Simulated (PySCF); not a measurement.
## Electronic structure of CH₂Cl₂SSi in real space

| atom | x (Å) | y (Å) | z (Å) |
| --- | --- | --- | --- |
| Cl | -1.0940 | -0.0645 | 0.7535 |
| Si | 1.0067 | -0.4061 | 0.9684 |
| Cl | 1.3757 | -1.8265 | -0.6036 |
| C | 1.4912 | -3.3853 | 2.2612 |
| S | 0.7076 | -2.0422 | 2.7050 |
| H | 1.7392 | -4.1453 | 3.0082 |
| H | 1.7798 | -3.5431 | 1.2140 |

Geometry: PBE0-D3(BJ)/def2-SVPD.

These are results of PySCF 2.14.0, wB97M-D3(BJ)/def2-TZVPD, SCF density, gas phase, not measurements.

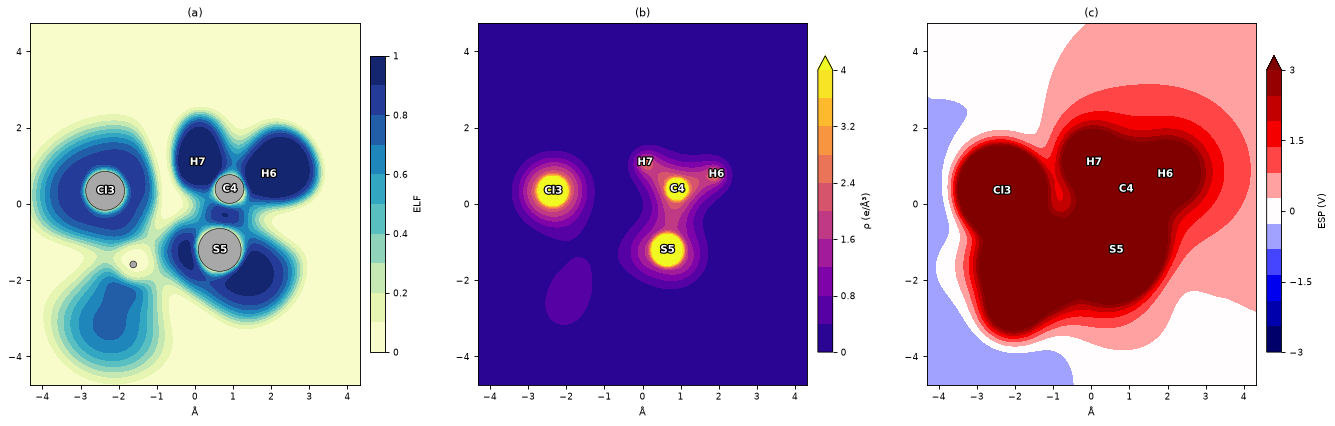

Figure 1. (a) electron localisation function; (b) total electron density; (c) electrostatic potential on the plane of atoms H6, C4 and H7. Grey discs cover the atomic cores in the ELF map.

Question: What do the fields say about this system?

Answer: The plane passes through Cl, C, S and H nuclei.
C–S (1.62 Å): ρ is about 1.7 e/Å³ halfway; the ELF peaks at about 0.90 between the atoms: localised, covalent bonding.
C–H (1.09 Å): the density is about 2.1 e/Å³ at the midpoint; the ELF climbs to about 1 towards the hydrogen, as it does in any bond to H: an ordinary covalent bond to hydrogen.
The ELF also peaks beside S5 and Cl3, away from the bonds: lone-pair regions.
In this plane, outside the dense part of the molecule, the potential is most negative (−0.8 V) near Cl1, which lies off the plane.

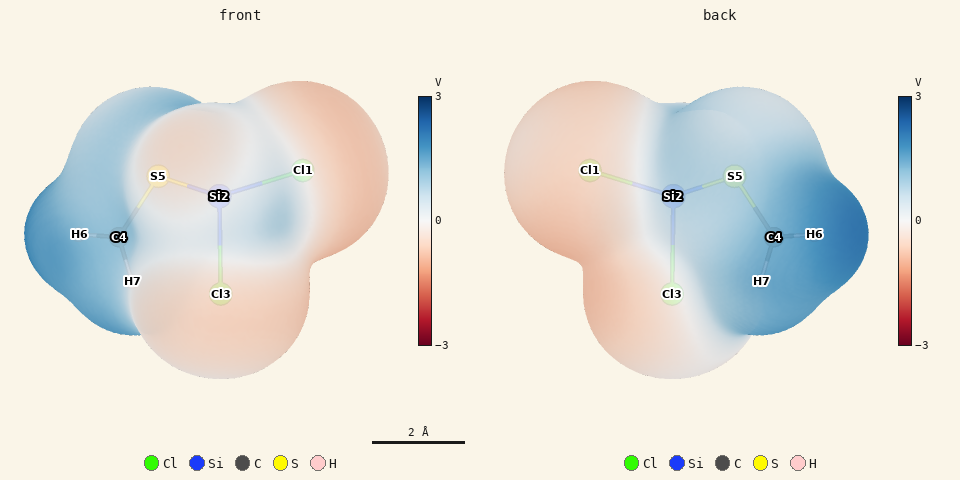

Figure 2. The electrostatic potential painted on the density surface at 0.002 e/bohr³, seen from the front and from behind; the colour scale runs from red (negative) to blue (positive).

Question: Describe the electrostatic potential map.

Answer: The most negative region (about −0.9 V) lies over Cl1, the most positive (about +2.1 V) over H6.

Timing: the PySCF run behind this (7 atoms in its input) took 69 s of wall time on one thread of Arm Neoverse V2, with a peak memory of 0.67 GiB. The host was shared, so the time is rough.
